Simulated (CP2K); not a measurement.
**A workflow on Si4 (silicon tetramer)**

Wanted: a structure relaxation (PM3), then the harmonic vibrations of Si4 (silicon tetramer). 

The calculation is run with CP2K 2026.2.

8 further runs of the same task are left out: 5 that didn't finish, 3 set aside as unsound or not needed.

**1. The structure to begin with**

The species is Si4 (4 atoms), meant as a singlet with charge 0. As SMILES, `[Si]1[Si][Si][Si]1`. The shape is that of a GFN2-xTB optimisation. The run starts from this shape.

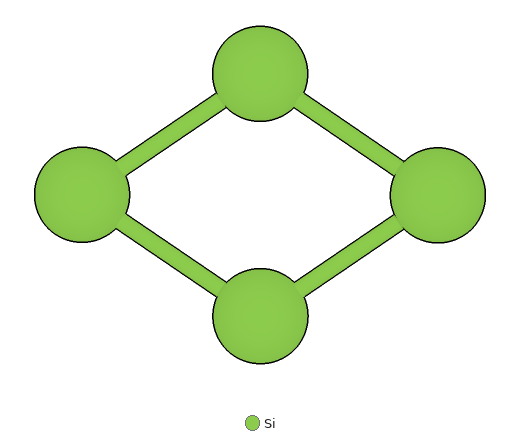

Viewed from a chosen angle; silicon green.

**2. A geometry optimisation at PM3 (run 1)**

molecule.pdb reads:

```
HETATM    1 Si   MOL A   1       1.034  -0.476   1.525  1.00  0.00          SI
HETATM    2 Si   MOL A   1      -0.921   0.442   0.763  1.00  0.00          SI
HETATM    3 Si   MOL A   1      -1.025   0.495  -1.525  1.00  0.00          SI
HETATM    4 Si   MOL A   1       0.912  -0.461  -0.764  1.00  0.00          SI
END
```

job.inp reads:

```
&GLOBAL
 PROJECT job
 RUN_TYPE GEO_OPT
 PRINT_LEVEL LOW
&END

&FORCE_EVAL
 METHOD QS
 &DFT
  # Quickstep
  &QS
   METHOD PM3
   EPS_DEFAULT 1.0E-10
   &SE
    &COULOMB
     CUTOFF [angstrom] 50
     RC_RANGE [angstrom] 0
    &END
    &EXCHANGE
     CUTOFF [angstrom] 50
     RC_RANGE [angstrom] 0
    &END
   &END
  &END
  &POISSON
   PERIODIC NONE
   POISSON_SOLVER ANALYTIC
  &END
  # SCF settings
  &SCF
   SCF_GUESS ATOMIC
   EPS_SCF 1.0E-07
   MAX_SCF 100
   &DIAGONALIZATION
    ALGORITHM STANDARD
   &END
   &MIXING
    METHOD DIRECT_P_MIXING
    ALPHA 0.4
   &END
  &END
  # extra output
  &PRINT
   &MOMENTS
    PERIODIC F
    REFERENCE COM
    MAX_MOMENT 1
   &END
   &MULLIKEN OFF
   &END
   &HIRSHFELD OFF
   &END
  &END
 &END
 &SUBSYS
  &CELL
   ABC 14.1 13 15
   PERIODIC NONE
  &END
  &TOPOLOGY
   COORD_FILE_NAME molecule.pdb
   COORD_FILE_FORMAT PDB
   CONN_FILE_FORMAT OFF
   &CENTER_COORDINATES
   &END
  &END
 &END
&END

&MOTION
 &GEO_OPT
  OPTIMIZER LBFGS
  MAX_ITER 100
  MAX_FORCE 1.0E-04
  RMS_FORCE 6.7E-05
 &END
 &PRINT
  &TRAJECTORY
   &EACH
    GEO_OPT 1
   &END
  &END
  &FORCES ON
   &EACH
    GEO_OPT 1
   &END
  &END
  &RESTART OFF
  &END
  &RESTART_HISTORY OFF
  &END
 &END
&END
```

Run with:

```console
OMP_NUM_THREADS=1 cp2k.psmp job.inp > job.out
```

What it wrote:

```text
CP2K| version string:                                       CP2K version 2026.2
[...]
 GLOBAL| Method name                                                        CP2K
[...]
 GLOBAL| Run type                                                        GEO_OPT
[...]
                             - Atoms:                                          4
[...]
                             - Spherical basis functions:                     16
[...]
 Number of electrons:                                                         16
[...]
     1 P_Mix/Diag. 0.40E+00    0.0     0.88698283        -8.4512978085 -8.45E+00
[...]
  *** SCF run converged in    21 steps ***
[...]
 ENERGY| Total FORCE_EVAL ( QS ) energy [hartree]            -10.394792043081667
[...]
 OPT| Step number                                                              1
[...]
 OPT| Total energy [hartree]                                      -10.4009636334
[...]
 OPT| Step number                                                              7
[...]
 OPT| Total energy [hartree]                                      -10.4026968907
[...]
 OPT| Step number                                                              8
[...]
 OPT| Total energy [hartree]                                      -10.4026970053
[...]
 ***                    GEOMETRY OPTIMIZATION COMPLETED                      ***
[...]
    10 DIIS/Diag.  0.25E-07    0.0     0.00000007       -10.4026970053 -1.63E-13
  *** SCF run converged in    10 steps ***
  Core-core repulsion energy [eV]:                            359.99887380773856
  Core Hamiltonian energy [eV]:                              -417.96750709353989
  Two-electron integral energy [eV]:                         -450.20629613910592
  Electronic energy [eV]:                                    -643.07065516309285
  Total energy [eV]:                                         -283.07178135535429
  Atomic reference energy [eV]:                               289.95379554443662
  Heat of formation [kcal/mol]:                               158.70302996115149
[...]
 SE_DIPOLE| Moment [Debye]          0.00148650      -0.00182563       0.00286087
 SE_DIPOLE| Derivative [a.u.]       0.00000000       0.00000000       0.00000000
 ENERGY| Total FORCE_EVAL ( QS ) energy [hartree]            -10.402697005325260
[...]
```

It took 1 s on 1 thread of Intel Xeon 6975P-C (Granite Rapids), shared host; peak memory 0.19 GiB.

Step by step:

| step | energy from the first frame kept (eV) | largest force (eV/Å) |
| --- | --- | --- |
| 1 | 0.0000 | 0.7338 |
| 2 | -0.0429 | 0.2515 |
| 3 | -0.0469 | 0.0315 |
| 4 | -0.0470 | 0.0122 |
| 5 | -0.0470 | 0.0149 |
| 6 | -0.0471 | 0.0193 |
| 7 | -0.0472 | 0.0093 |
| 8 | -0.0472 | 0.0063 |
| 9 | -0.0472 | 0.0063 |

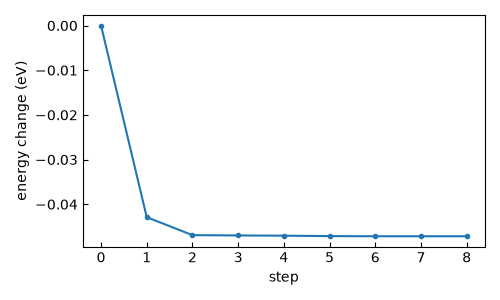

Energy along the run.

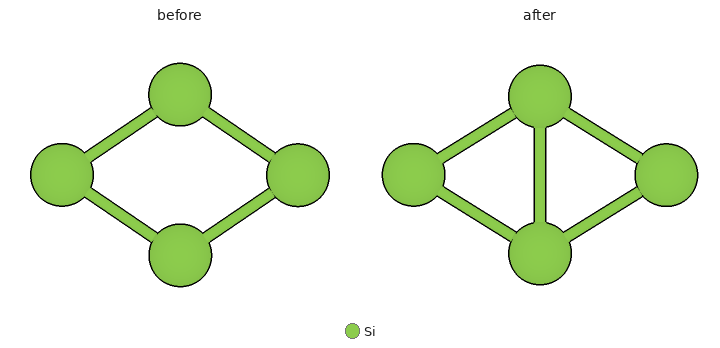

Before and after, at one scale.

After the run. Bond lengths: Si1–Si2 2.388 Å, Si2–Si3 2.389 Å, Si1–Si4 2.388 Å, Si3–Si4 2.389 Å. Angles: Si1–Si2–Si3 117.1°, Si2–Si1–Si4 62.9°, Si2–Si3–Si4 62.9°, Si1–Si4–Si3 117.1°. A long bond or contact: Si2–Si4 2.491 Å.

**3. The harmonic vibrations at PM3 (run 2)**

molecule.pdb reads:

```
HETATM    1 Si   MOL A   1       8.148   5.970   9.133  1.00  0.00          SI
HETATM    2 Si   MOL A   1       6.150   6.932   8.245  1.00  0.00          SI
HETATM    3 Si   MOL A   1       5.942   7.010   5.867  1.00  0.00          SI
HETATM    4 Si   MOL A   1       7.941   6.050   6.755  1.00  0.00          SI
END
```

mol.inp reads:

```
&GLOBAL
   PROJECT_NAME mol
   RUN_TYPE VIBRATIONAL_ANALYSIS
   PRINT_LEVEL LOW
&END

&FORCE_EVAL
   METHOD QUICKSTEP
   &DFT
      # Quickstep
      &QS
         METHOD PM3
         EPS_DEFAULT 1.0E-10
         &SE
            &COULOMB
               CUTOFF [angstrom] 50
               RC_RANGE [angstrom] 0
            &END
            &EXCHANGE
               CUTOFF [angstrom] 50
               RC_RANGE [angstrom] 0
            &END
         &END
      &END
      # cluster boundary conditions
      &POISSON
         PERIODIC NONE
         POISSON_SOLVER ANALYTIC
      &END
      &SCF
         SCF_GUESS ATOMIC
         EPS_SCF 1.0E-08
         MAX_SCF 100
         &DIAGONALIZATION
            ALGORITHM STANDARD
         &END
         &MIXING
            METHOD DIRECT_P_MIXING
            ALPHA 0.4
         &END
      &END
      # extra output
      &PRINT
         &MOMENTS
            PERIODIC F
            REFERENCE COM
            MAX_MOMENT 1
         &END
         &MULLIKEN OFF
         &END
         &HIRSHFELD OFF
         &END
      &END
   &END
   # structure
   &SUBSYS
      # vacuum box
      &CELL
         ABC 14.2 13 15.3
         PERIODIC NONE
      &END
      &TOPOLOGY
         COORD_FILE_NAME molecule.pdb
         COORD_FILE_FORMAT PDB
         CONN_FILE_FORMAT OFF
         &CENTER_COORDINATES
         &END
      &END
   &END
&END

# normal modes by finite differences
&VIBRATIONAL_ANALYSIS
   DX 0.01
   INTENSITIES T
   NPROC_REP 1
   &PRINT
      &PROGRAM_RUN_INFO ON
      &END
   &END
&END
```

Run with:

```console
OMP_NUM_THREADS=1 cp2k.psmp -i mol.inp -o mol.out
```

What it wrote:

```text
CP2K| version string:                                       CP2K version 2026.2
[...]
 GLOBAL| Method name                                                        CP2K
[...]
 GLOBAL| Run type                                           VIBRATIONAL_ANALYSIS
[...]
                             - Atoms:                                          4
[...]
                             - Spherical basis functions:                     16
[...]
  Dipole moment [Debye]
    X=    0.00697413 Y=   -0.00326886 Z=    0.01012424     Total=     0.01272101
 VIB|
[...]
 VIB|Frequency (cm^-1)  1.2350931055E+02    1.8132930048E+02    3.1269842363E+02
 VIB|IR int (KM/Mole)   3.6500315468E+00    3.9287630409E-02    8.4526142613E-05
[...]
 VIB|Frequency (cm^-1)  3.9098053297E+02    4.7456704782E+02    5.1923720361E+02
 VIB|IR int (KM/Mole)   1.3305530644E-08    2.7727716942E+02    1.2008042845E-07
[...]
```

Wall time 1.4 s (1 thread of Intel Xeon 6975P-C (Granite Rapids), shared host); peak memory 0.19 GiB.

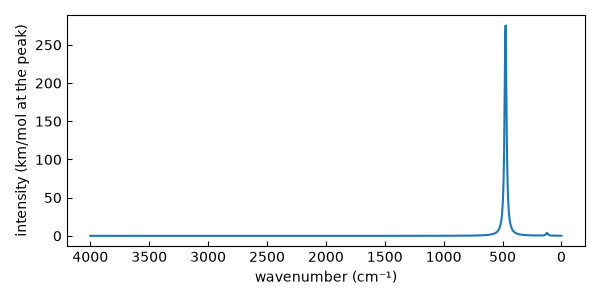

Harmonic infrared spectrum, unscaled, lines broadened by 10 cm⁻¹.

**4. Outcome**

| quantity | value |
| --- | --- |
| run 1, PM3: total energy at the end | -10.40270 Eh |
| run 1, PM3: dipole moment | 0.00 D |
| run 1, PM3: heat of formation | 158.7 kcal/mol |
| run 2, PM3: lowest harmonic wavenumber | 124 cm⁻¹ |
| run 2, PM3: highest harmonic wavenumber | 519 cm⁻¹ |
| run 2, PM3: zero-point energy | 12.0 kJ/mol |

In words: The optimisation (run 1, PM3) took 8 steps. All 6 modes (run 2, PM3) are real, so the shape is a minimum at this level.
